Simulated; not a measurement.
## SrPtAu in the AlB2 type: electron–phonon coupling and resistivity

How good a conductor is SrPtAu in the AlB2 type when only phonons scatter, and how much computing does the answer need?

Method: DFT PBEsol, scalar-relativistic, plane waves, PAW; PAW set soft_1.

The structure was built from a prototype and need not be the compound's stable phase.

## (1) The starting structure

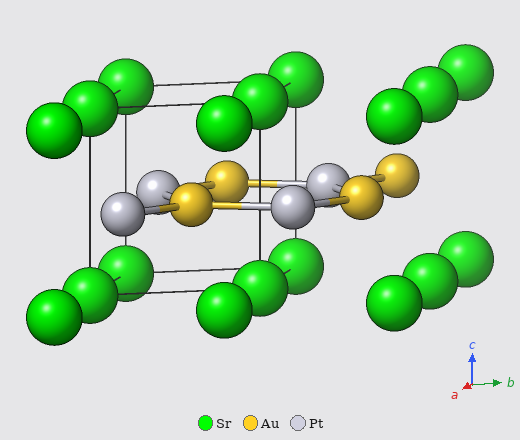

The starting structure, seen slightly off an axis (strontium green, gold yellow, platinum light grey). 2×2×1 cells are drawn. Some periodic images of atoms are drawn too.

## (2) Relaxation

Lattice constant and positions set the bands and the force constants, so the cell is relaxed first.

Input file input.yaml:

```yaml
crystal:
  lattice:
    - [4.59509, 0.0, 0.0]
    - [-2.29755, 3.97947, 0.0]
    - [0.0, 0.0, 4.82485]
  atoms:
    - { symbol: Sr, position: [0.0, 0.0, 0.0] }
    - { symbol: Au, position: [0.33333333, 0.66666667, 0.5] }
    - { symbol: Pt, position: [0.66666667, 0.33333333, 0.5] }
kpoints:
  mp_grid: { grid: [9, 9, 6] }
hamiltonian:
  xc: pbesol
  pseudopotentials: { kind: paw, paw: { folder: soft_1 }, xc_functional: pbe }
scf:
  occupations: { method: gaussian, width: 0.1 }
output:
  forces: true
  stress: true
  eigenvalues: true
relax:
  adjacent_minimum: "off"
  f_tol: 0.005
  max_steps: 80
  cell: { stress_tol: 0.05 }
```

On the command line:

```
$ dft run input.yaml --threads 4 --pin off --max-ram 12288MiB --backend cpu --events-out ev --progress --plain --runs-dir out
```

Numbers of over 12 decimals in the logs are rounded to 6 here.

The program printed:

```text
Engine: dft, x86_64-unknown-linux-gnu
Pseudopotentials: kind: paw
Pseudopotential: Sr, paw, valence charge 10, recommended cutoff 420 eV (normal), soft_1/Sr.paw
Pseudopotential: Au, paw, valence charge 19, recommended cutoff 420 eV (normal), soft_1/Au.paw
Pseudopotential: Pt, paw, valence charge 18, recommended cutoff 420 eV (normal), soft_1/Pt.paw
Functional definition: PBEsol
  exchange = pbesol_x
  correlation = pbesol_c
Crystal: 3 atoms, lattice volume = 88.227 Å³
Basis set: ecut = 420 eV, 1727 PW (Γ), exchange–correlation on 64×64×72 points (8 copies of the dense FFT grid, shifted against one another)
Bands: 29, of which v1, the nominal top of the filled ones, is band 24 counted from 1 (23 counted from 0)
Symmetry: 12 space group operations
Space group: P-6m2 (ITA 187), of the structure as read, at distance tolerance 4.5e-5 Å
k-points: 48 of 486 (time reversal used)
Non-local potential: Sr, projectors of the file, l = 0: 3, l = 1: 2, l = 2: 2
Non-local potential: Au, projectors of the file, l = 0: 3, l = 1: 2, l = 2: 2, l = 3: 1
Non-local potential: Pt, projectors of the file, l = 0: 3, l = 1: 2, l = 2: 2, l = 3: 1
PAW form: soft (Blöchl's): semilocal exchange-correlation on the pseudo side does not see the compensation charge
PAW frozen core: Sr, regenerated for the run's functional, and the local potential with it (the file was generated under x = pbe(κ = 0.804, μ = 0.219515), c = pbe(β = 0.066725))
PAW frozen core: Au, regenerated for the run's functional, and the local potential with it (the file was generated under x = pbe(κ = 0.804, μ = 0.219515), c = pbe(β = 0.066725))
PAW frozen core: Pt, regenerated for the run's functional, and the local potential with it (the file was generated under x = pbe(κ = 0.804, μ = 0.219515), c = pbe(β = 0.066725))
PAW one-centre angular grid: Sr, 110 points (default); XC on 64 Gauss nodes
PAW one-centre angular grid: Au, 590 points (default); XC on 64 Gauss nodes
PAW one-centre angular grid: Pt, 590 points (default); XC on 64 Gauss nodes
Initial density: superposition of atomic densities (chi_scale 0.1, normalization cell, long waves kept (reshape's long-wave potential 0.00 eV rms))
Initial wavefunctions: pseudopotential atomic-orbital guess
Functional: x = pbesol(κ = 0.804, μ = 0.123457), c = pbesol(β = 0.046)
SCF iter   1: F=—  HF=-28896.189298 eV  |F-HF|=—  |Δ(HF+E_count)|=         —  Δρ=1.87e-1  dr2=6.51e1  ethr=3.10e-3  ⟨swp⟩=8.0  Hψ=7523  notcnv=0
preconditioner: auto → Kerker (q_TF=auto, 2.456 Å⁻¹)  [metal: Δε(μ)=0.004 eV  Ē_g=3.853 eV  σ=0.100 eV  W_gap=0.02  n_scr=20 (ndim 8)  ℏωp=19.0 eV  f_vac=0.000  D(μ)=4.56/eV (n_scr^D=52)]
SCF iter   2: F=—  HF=-28890.518157 eV  |F-HF|=—  |Δ(HF+E_count)|=    5.67e0  Δρ=9.74e-2  dr2=1.88e1  ethr=3.10e-3  ⟨swp⟩=2.9  Hψ=3189  notcnv=0  defer=42
SCF iter   3: F=—  HF=-28888.052676 eV  |F-HF|=—  |Δ(HF+E_count)|=    2.47e0  Δρ=2.62e-2  dr2=1.40e0  ethr=3.10e-3  ⟨swp⟩=4.0  Hψ=2885  notcnv=0  defer=49
SCF iter   4: F=—  HF=-28887.728325 eV  |F-HF|=—  |Δ(HF+E_count)|=   3.24e-1  Δρ=9.57e-3  dr2=2.24e-1  ethr=2.97e-3  ⟨swp⟩=2.5  Hψ=2021  notcnv=0  defer=48
SCF iter   5: F=—  HF=-28887.683271 eV  |F-HF|=—  |Δ(HF+E_count)|=   4.51e-2  Δρ=4.19e-3  dr2=5.01e-2  ethr=4.76e-4  ⟨swp⟩=2.2  Hψ=1643  notcnv=0  defer=49
SCF iter   6: F=—  HF=-28887.671881 eV  |F-HF|=—  |Δ(HF+E_count)|=   1.14e-2  Δρ=1.12e-3  dr2=3.57e-3  ethr=1.07e-4  ⟨swp⟩=2.0  Hψ=1866  notcnv=0  defer=49
SCF iter   7: F=—  HF=-28887.671274 eV  |F-HF|=—  |Δ(HF+E_count)|=   6.07e-4  Δρ=3.38e-4  dr2=1.52e-4  ethr=7.60e-6  ⟨swp⟩=2.0  Hψ=1898  notcnv=0  defer=49
SCF iter   8: F=—  HF=-28887.671283 eV  |F-HF|=—  |Δ(HF+E_count)|=   8.88e-6  Δρ=1.04e-4  dr2=1.57e-5  ethr=3.23e-7  ⟨swp⟩=2.1  Hψ=2044  notcnv=0  defer=49
SCF iter   9: F=—  HF=-28887.671275 eV  |F-HF|=—  |Δ(HF+E_count)|=   7.60e-6  Δρ=4.29e-5  dr2=3.32e-6  ethr=3.35e-8  ⟨swp⟩=2.0  Hψ=2175  notcnv=0  defer=49
SCF iter  10: F=—  HF=-28887.671274 eV  |F-HF|=—  |Δ(HF+E_count)|=   5.46e-7  Δρ=1.24e-5  dr2=3.74e-7  ethr=7.06e-9  ⟨swp⟩=2.2  Hψ=2063  notcnv=0  defer=49
SCF iter  11: F=-28887.671274 eV  HF=-28887.671274 eV  |F-HF|=6.62e-9  |Δ(HF+E_count)|=   9.85e-8  Δρ=3.60e-6  dr2=2.41e-8  ethr=2.13e-10  ⟨swp⟩=12.8  Hψ=7372  notcnv=0
SCF 1 converged in 11 iterations: F = -28887.671274 eV  dr2 = 2.41e-8
  greatest PAW one-centre occupation: 1.000 electrons in one spin orbital (limit 2), on the Au atom at site 1 (counted from 0), in its partial waves of l = 0
relax step   1: F+E_penalty+E_count = -28887.67127437 eV  Δ(F+E_penalty+E_count) = +0.000e0 eV  max|allowed force component| = 7.016e-17 eV/Å  Δτ_max = 0.0000 Å  P = -8.024 GPa  Ω = 88.227 Å³  (11 SCF iters, dr2 threshold 1.00e-7 eV, accepted)
Crystal: 3 atoms, lattice volume = 79.012 Å³
Basis set: ecut = 420 eV, 1521 PW (Γ), exchange–correlation on 64×64×72 points (8 copies of the dense FFT grid, shifted against one another)
Initial density: handed on by an earlier stage of this run
Initial wavefunctions: those handed on with the density
iter 1 solved again at ethr=1.07e-3 eV; its pass at ethr=3.10e-3 eV (dr2=5.04e-1 eV) is discarded
SCF iter   1: F=—  HF=-28888.141253 eV  |F-HF|=—  |Δ(HF+E_count)|=         —  Δρ=1.68e-2  dr2=5.08e-1  ethr=1.07e-3  ⟨swp⟩=1.0  Hψ=7491  notcnv=0
preconditioner: auto → Kerker (q_TF=auto, 2.502 Å⁻¹)  [metal: Δε(μ)=0.125 eV  Ē_g=9.280 eV  σ=0.100 eV  W_gap=0.47  n_scr=20 (ndim 8)  ℏωp=22.5 eV  f_vac=0.000  D(μ)=1.67/eV (n_scr^D=8)]
SCF iter   2: F=—  HF=-28888.050953 eV  |F-HF|=—  |Δ(HF+E_count)|=   9.03e-2  Δρ=5.69e-3  dr2=5.88e-2  ethr=1.07e-3  ⟨swp⟩=2.4  Hψ=2079  notcnv=0
preconditioner: auto → Resta (q_TF=auto, 2.502 Å⁻¹)  ε∞=6.7  [insulator: Δε(μ)=0.152 eV  Ē_g=9.419 eV  σ=0.100 eV  W_gap=0.71  n_scr=20 (ndim 8)  ℏωp=22.5 eV  f_vac=0.000  D(μ)=0.96/eV (n_scr^D=2)  ε∞_Penn≈6.7]
SCF iter   3: F=—  HF=-28888.036548 eV  |F-HF|=—  |Δ(HF+E_count)|=   1.44e-2  Δρ=2.77e-3  dr2=1.54e-2  ethr=1.25e-4  ⟨swp⟩=1.2  Hψ=1621  notcnv=0
SCF iter   4: F=—  HF=-28888.030993 eV  |F-HF|=—  |Δ(HF+E_count)|=   5.55e-3  Δρ=6.32e-4  dr2=4.41e-4  ethr=3.27e-5  ⟨swp⟩=2.1  Hψ=2115  notcnv=0  defer=5
SCF iter   5: F=—  HF=-28888.030907 eV  |F-HF|=—  |Δ(HF+E_count)|=   8.58e-5  Δρ=1.50e-4  dr2=1.67e-5  ethr=9.39e-7  ⟨swp⟩=2.1  Hψ=2086  notcnv=0  defer=5
SCF iter   6: F=—  HF=-28888.030906 eV  |F-HF|=—  |Δ(HF+E_count)|=   1.39e-6  Δρ=3.09e-5  dr2=9.76e-7  ethr=3.55e-8  ⟨swp⟩=2.1  Hψ=2058  notcnv=0  defer=8
SCF iter   7: F=-28888.030906 eV  HF=-28888.030906 eV  |F-HF|=8.23e-8  |Δ(HF+E_count)|=   2.10e-7  Δρ=1.25e-5  dr2=1.67e-7  ethr=6.38e-10  ⟨swp⟩=10.1  Hψ=6664  notcnv=0
[...]
SCF iter   4: F=—  HF=-28888.155585 eV  |F-HF|=—  |Δ(HF+E_count)|=   6.57e-4  Δρ=3.12e-4  dr2=1.07e-4  ethr=4.26e-6  ⟨swp⟩=2.1  Hψ=1880  notcnv=0
SCF iter   5: F=—  HF=-28888.155564 eV  |F-HF|=—  |Δ(HF+E_count)|=   2.12e-5  Δρ=1.06e-4  dr2=9.28e-6  ethr=2.28e-7  ⟨swp⟩=2.2  Hψ=2002  notcnv=0
SCF iter   6: F=—  HF=-28888.155564 eV  |F-HF|=—  |Δ(HF+E_count)|=   2.04e-7  Δρ=2.52e-5  dr2=6.70e-7  ethr=1.98e-8  ⟨swp⟩=2.7  Hψ=2371  notcnv=0
SCF iter   7: F=-28888.155564 eV  HF=-28888.155564 eV  |F-HF|=2.54e-8  |Δ(HF+E_count)|=   1.06e-7  Δρ=8.60e-6  dr2=1.05e-7  ethr=6.38e-10  ⟨swp⟩=7.2  Hψ=6373  notcnv=0
SCF 3 converged in 7 iterations: F = -28888.155564 eV  dr2 = 1.05e-7
relax step   3: F+E_penalty+E_count = -28888.15556381 eV  Δ(F+E_penalty+E_count) = -1.247e-1 eV  max|allowed force component| = 1.018e-16 eV/Å  Δτ_max = 0.0000 Å  P = -0.492 GPa  Ω = 74.808 Å³  energy of the carried Pulay correction = +1.899e-3 eV  (7 SCF iters, dr2 threshold 3.00e-7 eV, accepted)
[...]
relax step   4: F+E_penalty+E_count = -28888.21722040 eV  Δ(F+E_penalty+E_count) = -6.166e-2 eV  max|allowed force component| = 1.712e-16 eV/Å  Δτ_max = 0.0000 Å  P = +0.313 GPa  Ω = 72.140 Å³  energy of the carried Pulay correction = +2.245e-3 eV  (8 SCF iters, dr2 threshold 3.00e-7 eV, accepted)
[...]
relax step   5: F+E_penalty+E_count = -28888.22580344 eV  Δ(F+E_penalty+E_count) = -8.583e-3 eV  max|allowed force component| = 8.789e-17 eV/Å  Δτ_max = 0.0000 Å  P = +0.126 GPa  Ω = 71.454 Å³  energy of the carried Pulay correction = +2.317e-3 eV  (6 SCF iters, dr2 threshold 3.00e-7 eV, accepted)
[...]
relax step   6: F+E_penalty+E_count = -28888.22661640 eV  Δ(F+E_penalty+E_count) = -8.130e-4 eV  max|allowed force component| = 1.141e-16 eV/Å  Δτ_max = 0.0000 Å  P = -0.003 GPa  Ω = 71.084 Å³  energy of the carried Pulay correction = +2.357e-3 eV  (6 SCF iters, dr2 threshold 2.48e-7 eV, accepted)
[...]
relax step   7: F+E_penalty+E_count = -28888.22677125 eV  Δ(F+E_penalty+E_count) = -1.548e-4 eV  max|allowed force component| = 2.621e-17 eV/Å  Δτ_max = 0.0000 Å  P = -0.002 GPa  Ω = 71.246 Å³  energy of the carried Pulay correction = +2.337e-3 eV  (6 SCF iters, dr2 threshold 6.56e-8 eV, accepted)
Basis set: ecut = 420 eV, 1387 PW (Γ), exchange–correlation on 64×64×54 points (8 copies of the dense FFT grid, shifted against one another)
Initial wavefunctions: pseudopotential atomic-orbital guess (no wavefunctions were taken with the density)
iter 1 solved again at ethr=1.94e-5 eV; its pass at ethr=3.10e-3 eV (dr2=9.11e-3 eV) is discarded
SCF iter   1: F=—  HF=-28888.224989 eV  |F-HF|=—  |Δ(HF+E_count)|=         —  Δρ=2.56e-4  dr2=7.76e-6  ethr=1.94e-5  ⟨swp⟩=2.4  Hψ=9252  notcnv=0
eigensolver tolerance schedule: the retry pair's looser diagonalisation over-reported the residual by 1172.21 of it (diagonalisation noise at an unbounded share of the residual, at the tolerance the schedule requests for it); recorded, not acted on — ethr = c·dr2/N_el stays at c = 1.0e-1
preconditioner: auto → Kerker (q_TF=auto, 2.546 Å⁻¹)  [metal: Δε(μ)=0.066 eV  Ē_g=9.740 eV  σ=0.100 eV  W_gap=0.35  n_scr=20 (ndim 8)  ℏωp=23.7 eV  f_vac=0.000  D(μ)=1.51/eV (n_scr^D=8)]
SCF iter   2: F=—  HF=-28888.225032 eV  |F-HF|=—  |Δ(HF+E_count)|=   4.31e-5  Δρ=1.31e-4  dr2=1.94e-6  ethr=1.65e-8  ⟨swp⟩=3.1  Hψ=3146  notcnv=0
SCF iter   3: F=—  HF=-28888.225047 eV  |F-HF|=—  |Δ(HF+E_count)|=   1.45e-5  Δρ=3.79e-5  dr2=1.55e-7  ethr=4.12e-9  ⟨swp⟩=2.1  Hψ=2421  notcnv=0
SCF iter   4: F=—  HF=-28888.225047 eV  |F-HF|=—  |Δ(HF+E_count)|=   2.72e-7  Δρ=3.60e-6  dr2=7.70e-9  ethr=3.31e-10  ⟨swp⟩=2.0  Hψ=2517  notcnv=0
SCF iter   5: F=—  HF=-28888.225047 eV  |F-HF|=—  |Δ(HF+E_count)|=  1.46e-10  Δρ=1.30e-6  dr2=1.21e-9  ethr=1.64e-11  ⟨swp⟩=2.0  Hψ=1974  notcnv=0
SCF iter   6: F=—  HF=-28888.225047 eV  |F-HF|=—  |Δ(HF+E_count)|=  3.64e-12  Δρ=5.54e-7  dr2=3.34e-10  ethr=2.58e-12  ⟨swp⟩=1.0  Hψ=1392  notcnv=0
SCF iter   7: F=—  HF=-28888.225047 eV  |F-HF|=—  |Δ(HF+E_count)|=  3.27e-11  Δρ=2.22e-7  dr2=9.18e-11  ethr=1.00e-12  ⟨swp⟩=1.6  Hψ=1421  notcnv=0
SCF iter   8: F=-28888.225047 eV  HF=-28888.225047 eV  |F-HF|=3.64e-12  |Δ(HF+E_count)|=  3.27e-11  Δρ=7.29e-8  dr2=9.91e-12  ethr=1.00e-12  ⟨swp⟩=7.0  Hψ=6675  notcnv=0
SCF 8 converged in 8 iterations: F = -28888.225047 eV  dr2 = 9.91e-12
relax step   8: F+E_penalty+E_count = -28888.22504720 eV  Δ(F+E_penalty+E_count) = +1.724e-3 eV  max|allowed force component| = 3.701e-17 eV/Å  Δτ_max = 0.0000 Å  P = -0.008 GPa  Ω = 71.246 Å³  stress off target by 4.10e-2 GPa  SCF on the basis re-selected at this cell (its energy is not comparable with the rows above)  (8 SCF iters)
basis re-selected at this cell: Δ(F+E_penalty+E_count) = +1.724e-3 eV, ΔP = -0.006 GPa vs the last step (what re-selecting the basis moved, of the pressure what is left beyond the Pulay correction that the steps carried, after the strain that the cell walked since its last selection, with what the two solves' SCF thresholds leave and, on support functions, any second-order correction that the steps lacked; it is no measure of the basis error at this ecutwfc). The dense FFT grid was sized anew with the basis: this SCF ran on 32×32×27 points, the steps before it on 32×32×36, so part of this shift can come from that change (see relax.cell in the input reference). [rest of the remark cut]
SCF converged after 8 iterations
Free energy (F): -28888.225047 eV
Harris-Foulkes:  -28888.225047 eV  (|F-HF|=3.64e-12)
Internal energy: -28888.217514 eV  (E = F + TS)
E sigma→0 (E₀):  -28888.221281 eV
Entropy (-TS):   -0.007533 eV (-2.511 meV/atom)
Fermi energy:    13.246124 eV
--- Per-component energies (eV) ---
  E_band       = -684.890173
  E_kinetic    = 1411.816404
  E_local      = -5471.075057  (includes V_loc(G=0)·N_el)
  E_nonlocal   = 542.681357
  E_hartree    = 2141.745796
  E_xc         = -619.314313
  E_vxc        = -687.824528  (∫ρ·V_xc dr)
  E_paw        = -21577.207514  (= ΣΔE_a)
  E_vpaw       = -763.982697  (= ΣTr[D̂ρ^β])
  E_aug_tail   = 0.002651  (compensation charges beyond the density's cutoff)
  E_ewald      = -5317.597745
  E_core_change = 0.730906  (= ΣΔE_core)
  E_smearing   = -0.007533  (= −TS)
  E_closure    = 0.000000  (closes the sum)
  Σ components = -28888.225047   (vs F -28888.225047, Δ=0.00e0)
--- Forces (eV/Å), atoms counted from 1 ---
  atom   1  Sr     0.00000000    -0.00000000     0.00000000
  atom   2  Au    -0.00000000     0.00000000     0.00000000
  atom   3  Pt     0.00000000     0.00000000     0.00000000
  max |Σ_I F_I| component: 2.78e-17 eV/Å
--- Stress (GPa, compression-positive) ---
        0.008477       0.000000       0.000000
        0.000000       0.008477       0.000000
        0.000000       0.000000      -0.040953
  P = ⅓ Tr σ = -0.0080 GPa (-0.080 kbar)
--- Band table (eV; the first three rows and the last of 48) ---
  k-point 0: bands = [... 20 lower, 10.9073, 11.4396, 11.4396, 15.4438, 15.4438, 16.2629, 17.5677, 18.7483, ... 1 higher]
  k-point 1: bands = [... 20 lower, 11.0912, 11.4406, 11.4406, 15.4496, 15.9065, 15.9065, 17.2967, 18.8271, ... 1 higher]
  k-point 2: bands = [... 20 lower, 11.4320, 11.4320, 11.4662, 13.2317, 17.1147, 17.1147, 18.5149, 18.5149, ... 1 higher]
  k-point 47: bands = [... 20 lower, 11.7645, 11.7981, 12.0014, 12.8224, 14.4952, 14.6368, 14.7527, 19.2871, ... 1 higher]
--- Relaxed structure (7 steps of the walk, 7 accepted, 1 SCFs on fresh bases) ---
  F+E_penalty+E_count = -28888.22504720 eV   max|allowed force component| = 3.701e-17 eV/Å   (the final SCF, on the basis selected at the relaxed cell)
  cell:  # Å, volume = 71.2460 Å³
    - [4.543544, 2.8543671735946624e-6, 0.0]
    - [-2.271775, 3.934823, 0.0]
    - [0.0, 0.0, 3.985110]
  atoms:
    - { symbol: Sr, position: [0, 0, 0.0] }
    - { symbol: Au, position: [0.333333, 0.666667, 0.5] }
    - { symbol: Pt, position: [0.666667, 0.333333, 0.5] }
```

The job ended after 30 s (4 threads of Intel Xeon Platinum 8488C (Sapphire Rapids), shared host; peak memory 0.59 GiB; 1.9 min of CPU time).

The steps of the relaxation:

| step | energy less that of the first step (eV) | largest force component (eV/Å) | pressure (GPa) | volume (Å³) |
| --- | --- | --- | --- | --- |
| 1 | 0.0000 | 0.0000 | -8.02 | 88.23 |
| 2 | -0.3596 | 0.0000 | -2.81 | 79.01 |
| 3 | -0.4843 | 0.0000 | -0.49 | 74.81 |
| 4 | -0.5459 | 0.0000 | 0.31 | 72.14 |
| 5 | -0.5545 | 0.0000 | 0.13 | 71.45 |
| 6 | -0.5553 | 0.0000 | 0.00 | 71.08 |
| 7 | -0.5555 | 0.0000 | 0.00 | 71.25 |
| 8* | -0.5538 | 0.0000 | -0.01 | 71.25 |

Relaxation steps marked * repeat the geometry before them on a plane-wave basis chosen anew for their cell, so energy and pressure can jump there.

Forces are held to the 12 operations that the run works with; a distortion that breaks them can't arise in this run.

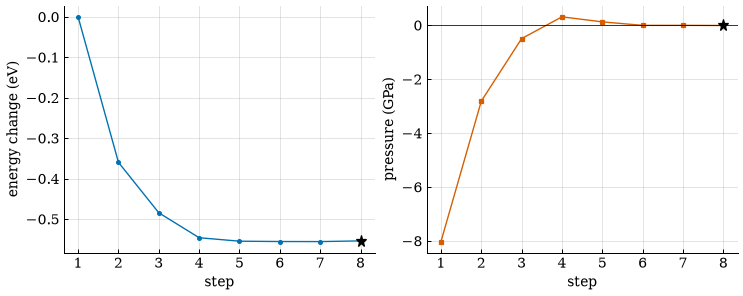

Energy and pressure along the relaxation. Stars mark steps on a basis chosen anew.

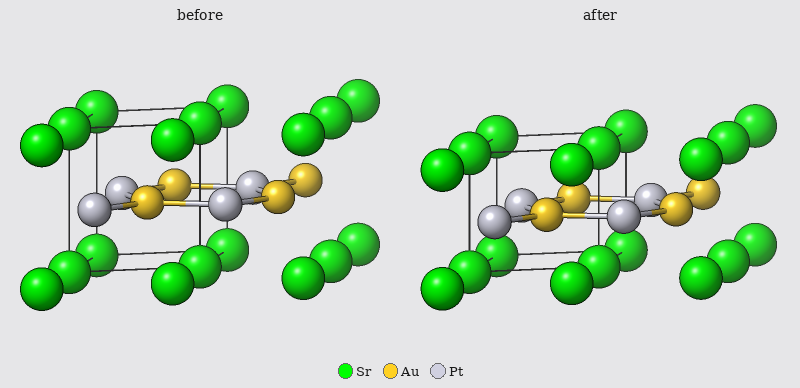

Before and after, at one scale.

| cell as run | before | after | change |
| --- | --- | --- | --- |
| a (Å) | 4.595 | 4.544 | -1.1 % |
| b (Å) | 4.595 | 4.544 | -1.1 % |
| c (Å) | 4.825 | 3.985 | -17.4 % |
| volume (Å³/atom) | 29.41 | 23.75 | -19.2 % |

The relaxed structure:

```xyz
3
Lattice="4.5435 0.0000 0.0000 -2.2718 3.9348 0.0000 0.0000 0.0000 3.9851" Properties=species:S:1:pos:R:3 pbc="T T T"
Sr    0.0000    0.0000    0.0000
Au    0.0000    2.6232    1.9926
Pt    2.2718    1.3116    1.9926
```

This step gave:

```
pressure          : -0.008000 GPa
volume per atom   : 23.75 Å³/atom
metallic on mesh  : yes
gap on the k-mesh : 0 eV
```

The largest force is now zero by symmetry and the largest stress component 0.041 GPa.

## (3) Relaxation

The cell moved far, so the relaxation is started again from the new cell to confirm it.

input.yaml, the sections that differ from step 2:

```yaml
crystal:
  lattice:
    - [4.5435443731, 2.8544e-06, 0.0]
    - [-2.2717746585, 3.9348234231, 0.0]
    - [0.0, 0.0, 3.9851095951]
  atoms:
    - { symbol: Sr, position: [0.0, 0.0, 0.0] }
    - { symbol: Au, position: [0.3333333333, 0.6666666667, 0.5] }
    - { symbol: Pt, position: [0.6666666667, 0.3333333333, 0.5] }
kpoints:
  mp_grid: { grid: [9, 9, 8] }
# hamiltonian, scf, output, relax: as in step 2
```

The program printed:

```text
[the first part of the log is left out]
  E_paw        = -21577.173299  (= ΣΔE_a)
  E_vpaw       = -763.930020  (= ΣTr[D̂ρ^β])
  E_aug_tail   = 0.002681  (compensation charges beyond the density's cutoff)
  E_ewald      = -5300.762738
  E_core_change = 0.730906  (= ΣΔE_core)
  E_smearing   = -0.008919  (= −TS)
  E_closure    = 0.000000  (closes the sum)
  Σ components = -28888.226528   (vs F -28888.226528, Δ=0.00e0)
[...]
--- Stress (GPa, compression-positive) ---
       -0.000070      -0.000000       0.000000
       -0.000000      -0.000070       0.000000
        0.000000       0.000000      -0.001139
  P = ⅓ Tr σ = -0.0004 GPa (-0.004 kbar)
--- Band table (eV; the first three rows and the last of 60) ---
[...]
--- Relaxed structure (4 steps of the walk, 4 accepted, 1 SCFs on fresh bases) ---
[...]
cell:  # Å, volume = 71.5410 Å³
    - [4.531526, 2.8468307937298546e-6, 0.0]
    - [-2.265766, 3.924415, 0.0]
    - [0.0, 0.0, 4.022865]
  atoms:
    - { symbol: Sr, position: [0, 0, 0.0] }
    - { symbol: Au, position: [0.333333, 0.666667, 0.5] }
    - { symbol: Pt, position: [0.666667, 0.333333, 0.5] }
```

Wall time 19 s (4 threads); peak memory 0.56 GiB.

Step by step:

| step | energy less that of the first step (eV) | largest force component (eV/Å) | pressure (GPa) | volume (Å³) |
| --- | --- | --- | --- | --- |
| 1 | 0.0000 | 0.0000 | -0.05 | 71.25 |
| 2 | -0.0008 | 0.0000 | 0.12 | 71.32 |
| 3 | -0.0009 | 0.0000 | -0.11 | 71.65 |
| 4 | -0.0009 | 0.0000 | 0.00 | 71.54 |
| 5 | -0.0009 | 0.0000 | 0.00 | 71.54 |

The log counts 1 steps on a newly chosen plane-wave basis, not all of them marked here; energy and pressure can jump at such steps.

| conventional cell, symmetrised | before | after | change |
| --- | --- | --- | --- |
| a (Å) | 4.544 | 4.532 | -0.3 % |
| b (Å) | 4.544 | 4.532 | -0.3 % |
| c (Å) | 3.985 | 4.023 | +0.9 % |
| volume (Å³/atom) | 23.75 | 23.85 | +0.4 % |

Final coordinates:

```xyz
3
Lattice="4.5315 0.0000 0.0000 -2.2658 3.9244 0.0000 0.0000 0.0000 4.0229" Properties=species:S:1:pos:R:3 pbc="T T T"
Sr    0.0000    0.0000    0.0000
Au    0.0000    2.6163    2.0114
Pt    2.2658    1.3081    2.0114
```

This step gave:

| Item | Value |
| --- | --- |
| pressure | -4.26e-4 GPa |
| volume per atom | 23.85 Å³/atom |

The largest force is now zero by symmetry and the largest stress component 0.0011 GPa.

(Part 1 of 3 ends here.)

[Logs are printed without paths, hosts, clocks, repeated set-up lines and the standing remarks that a program may print on its own settings, such as how far it seeks lower states.]

[Hosts, paths, dates, database ids (printed as entryN), source tags and the programs' standing remarks are cut or masked in the printed files.]
